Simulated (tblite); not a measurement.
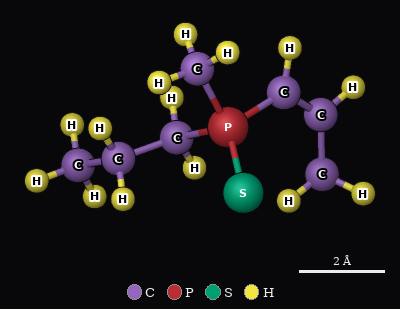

This is the input geometry for a relaxation of C7H15PS. A ball-and-stick model, seen from a free direction.

Method: GFN2-xTB geometry optimisation, gas phase in tblite.

```xyz
24

C    -2.7822    1.4077   -0.2525
C    -2.7348   -0.0250   -0.6547
C    -1.8231   -0.9507   -0.2435
P    -0.4717   -0.7134    0.8450
C     0.2901   -2.3656    0.8037
S    -0.7688   -0.0886    2.6740
C     0.6806    0.2689   -0.1605
C     2.0802    0.4442    0.4428
C     2.9770    1.2588   -0.4699
H    -2.7562    2.0368   -1.1432
H    -1.9756    1.7132    0.4011
H    -3.7371    1.6100    0.2678
H    -3.5259   -0.3491   -1.3124
H    -1.9668   -1.9531   -0.6409
H     0.5309   -2.6362   -0.2308
H    -0.3930   -3.1125    1.2220
H     1.2152   -2.3785    1.3864
H     0.2334    1.2476   -0.3215
H     0.7643   -0.2105   -1.1335
H     2.5379   -0.5385    0.6135
H     2.0020    0.9364    1.4194
H     2.5565    2.2651   -0.6298
H     3.9708    1.3811   -0.0110
H     3.0846    0.7718   -1.4468
```

What does the optimiser find from here?

Answer. After 88 geometry steps the energy has fallen by 0.195 eV. The atom that moves furthest after the best rigid fit is H18 (0.25 Å). Largest moves by element: H 0.25 Å, S 0.22 Å, C 0.19 Å, P 0.11 Å. Among the contacts that change: C3–P4 1.751 → 1.819 Å, P4–C7 1.818 → 1.853 Å, C2–C3 1.363 → 1.328 Å, P4–C5 1.820 → 1.837 Å. Among the angles between lasting bonds that change: C2–C3–H14 115.3° → 120.4°, P4–C7–C8 115.0° → 110.8°, C2–C1–H11 114.3° → 110.7°.

History of the run:

```tsv
step	E − E(0), eV
0	0.0000
1	-0.0925
2	-0.1236
3	-0.1307
4	-0.1364
5	-0.1397
6	-0.1444
7	-0.1478
8	-0.1509
9	-0.1535
10	-0.1560
14	-0.1672
18	-0.1761
22	-0.1808
26	-0.1845
31	-0.1875
35	-0.1886
39	-0.1898
43	-0.1918
47	-0.1926
51	-0.1928
55	-0.1931
59	-0.1934
63	-0.1938
67	-0.1942
72	-0.1944
76	-0.1946
80	-0.1949
84	-0.1953
88	-0.1954
```

Final geometry:

```xyz
24

C    -2.7378    1.3844   -0.1913
C    -2.8064   -0.0431   -0.5940
C    -1.9074   -0.9718   -0.2902
P    -0.4339   -0.7143    0.7453
C     0.2547   -2.4160    0.8154
S    -0.7086    0.0472    2.5144
C     0.7483    0.2219   -0.3316
C     2.0737    0.4448    0.3868
C     2.9926    1.3690   -0.4019
H    -2.5709    2.0150   -1.0653
H    -1.9387    1.5431    0.5301
H    -3.6833    1.6875    0.2566
H    -3.6701   -0.3223   -1.1886
H    -2.0479   -1.9970   -0.6108
H     0.4885   -2.7990   -0.1758
H    -0.4876   -3.0525    1.2978
H     1.1497   -2.4034    1.4360
H     0.2788    1.1831   -0.5597
H     0.8830   -0.3235   -1.2687
H     2.5731   -0.5142    0.5454
H     1.8683    0.8794    1.3689
H     2.5271    2.3424   -0.5417
H     3.9308    1.5114    0.1289
H     3.2125    0.9477   -1.3813
```

The end point in the same view:

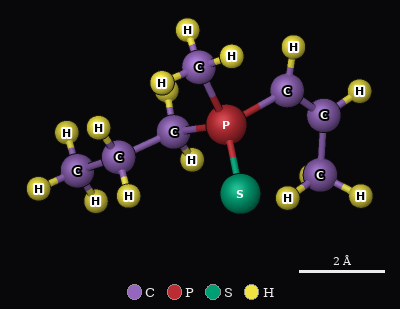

The GFN2-xTB geometry optimisation behind this (24 atoms in its input) needed 1.1 s (wall time) on one thread of AMD EPYC 7B13, with a peak memory of 0.18 GiB. The host was shared with other jobs, which can slow a run.
